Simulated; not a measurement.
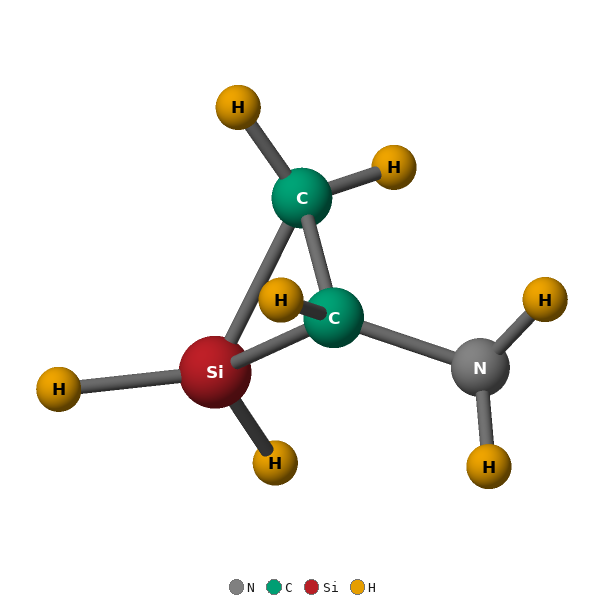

Harmonic vibrations computed with RKS PBE0-D4/def2-TZVP at a stationary point of the same level.

**Minimum or transition state?**

A minimum: no imaginary frequency, and the lowest mode lies at 198 cm⁻¹.

**How many vibrational modes are there, and where do they lie?**

27 modes: 198, 281, 394, 476, 550, 612, 658, 687, 783, 821, 880, 924, 969, 1001, 1129, 1167, 1248, 1356, 1409, 1652, 2256, 2283, 3051, 3135, 3221, 3508, 3607 cm⁻¹.

Timing: a run of the PBE0-D4/def2-TZVP vibrational analysis behind this (11 atoms in its input) needed 3.2 min of wall time on 2 threads of Arm Neoverse V1. The host was shared, and the program was a development build.
